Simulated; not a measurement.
Atomic calculation, with input and output: Au (charge +3.25)

- system: Au with charge +3.25 in the configuration [Xe] 4f14 5d7.75 (5d: 4.25 up, 3.5 down).
- method: scalar-relativistic Kohn-Sham, r2SCAN, spin-polarised, spherical densities, finite nucleus (the in-house radial solver)

Input:
```
Z 79
configuration [Xe] 4f14 5d4.25 5d3.5
relativity scalar-relativistic
functional r2scan,r2scan
spin polarised
nucleus finite rms 5.4371 fm
c 137.035999084
```

Energies in input and log are in hartree, lengths in bohr (the nuclear radius in fm).

Hardware: 1 CPU thread, shared host.

The program's output:
```
1s      1   1.0000       -2972.44312769
2s      1   1.0000        -526.74640016
2p      1   3.0000        -455.56224009
3s      1   1.0000        -125.87478810
3p      1   3.0000        -105.13494019
3d      1   5.0000         -82.91614018
4s      1   1.0000         -28.73039203
4p      1   3.0000         -21.89981219
4d      1   5.0000         -13.65078746
4f      1   7.0000          -4.51042976
5s      1   1.0000          -5.55048330
5p      1   3.0000          -3.72998267
5d      1   4.2500          -1.64216005
1s      2   1.0000       -2972.44323380
2s      2   1.0000        -526.74292240
2p      2   3.0000        -455.55950605
3s      2   1.0000        -125.87430061
3p      2   3.0000        -105.13417360
3d      2   5.0000         -82.91402911
4s      2   1.0000         -28.72757847
4p      2   3.0000         -21.89739063
4d      2   5.0000         -13.64787671
4f      2   7.0000          -4.50623487
5s      2   1.0000          -5.53160334
5p      2   3.0000          -3.70667270
5d      2   3.5000          -1.61613226
Etot -19007.027638520816
Ekin 21256.37919956303
Encl -47175.036451844964
Eh 7273.177215727581
Exc -361.54760196646214
err 3.600830322654413e-06
it 11
```

Orbitals:

```
orbital  occupation  energy (eV)  ⟨r⟩ (bohr)  outer maximum (bohr)
1s down           1     −80884.3     0.01687                0.0104
  1s up           1     −80884.3     0.01687                0.0104
  2s up           1     −14333.5     0.07112                0.0602
2s down           1     −14333.4     0.07112                0.0602
  2p up           3     −12396.5     0.06425                0.0498
2p down           3     −12396.4     0.06425                0.0498
  3s up           1      −3425.2      0.1837                 0.169
3s down           1      −3425.2      0.1837                 0.169
  3p up           3      −2860.9      0.1850                 0.169
3p down           3      −2860.8      0.1850                 0.169
  3d up           5      −2256.3      0.1677                 0.138
3d down           5      −2256.2      0.1677                 0.138
  4s up           1     −781.794      0.4070                 0.383
4s down           1     −781.717      0.4070                 0.383
  4p up           3     −595.924      0.4332                 0.403
4p down           3     −595.858      0.4332                 0.403
  4d up           5     −371.457      0.4582                 0.410
4d down           5     −371.378      0.4582                 0.410
  5s up           1     −151.036      0.9272                 0.849
5s down           1     −150.523      0.9261                 0.848
  4f up           7     −122.735      0.4983                 0.377
4f down           7     −122.621      0.4979                 0.377
  5p up           3     −101.498       1.062                 0.951
5p down           3     −100.864       1.061                 0.950
  5d up        4.25      −44.685       1.411                  1.18
5d down         3.5      −43.977       1.414                  1.18
```

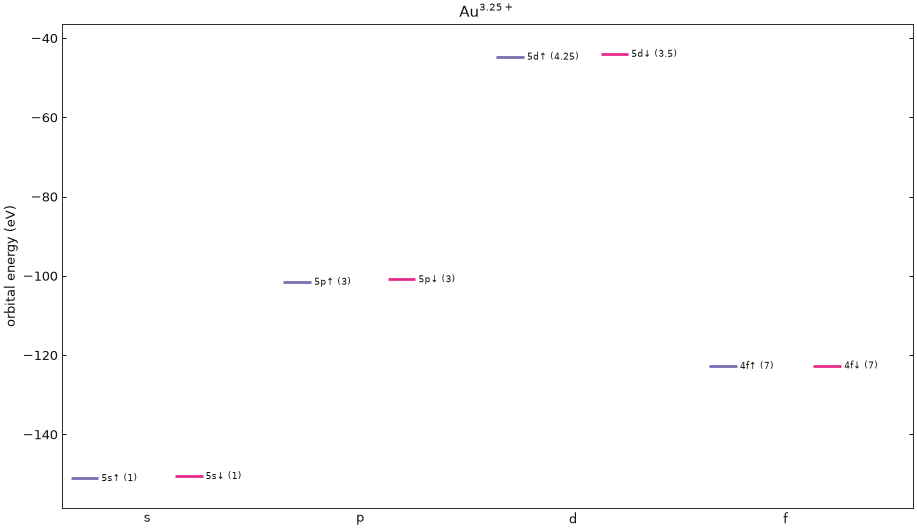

*The outer levels are drawn (occupations in brackets, up spins at the left of each column and down spins at the right).*

The highest occupied level is 5d down at −44.0 eV. The highest 4 occupied levels, from the top down, are 5d down (−44.0 eV), 5d up (−44.7 eV), 5p down (−100.9 eV), 5p up (−101.5 eV). The largest exchange splitting (down less up) among the shells drawn in both spins is that of 5d, 0.708 eV.

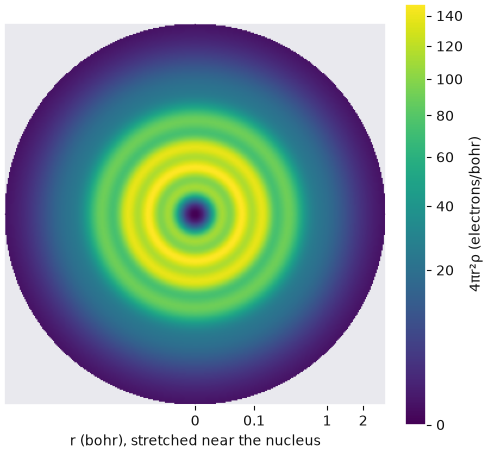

*The radial density 4πr²ρ as a disc about the nucleus, with the radius drawn as r to the power 0.35.*

There are 4 maxima, at r = 0.0113, 0.0519, 0.144 and 0.377 bohr, parted by minima at 0.0217, 0.0930 and 0.265 bohr, inside which lie 1.9, 11.0 and 29.9 electrons. The configuration has 5 principal shells, so not every shell has a maximum of its own.

Key numbers:

```tsv
quantity	value
outcome	converged
total energy	−19007.0276 hartree
kinetic energy	21256.3792 hartree
electron–nucleus energy	−47175.0365 hartree
Hartree energy	7273.1772 hartree
exchange–correlation energy	−361.547602 hartree
radius at density 0.001 e/bohr³	3.22 bohr
SCF iterations	11
```

The run behind this needed 0.3 s of wall time on one thread (processor not recorded).
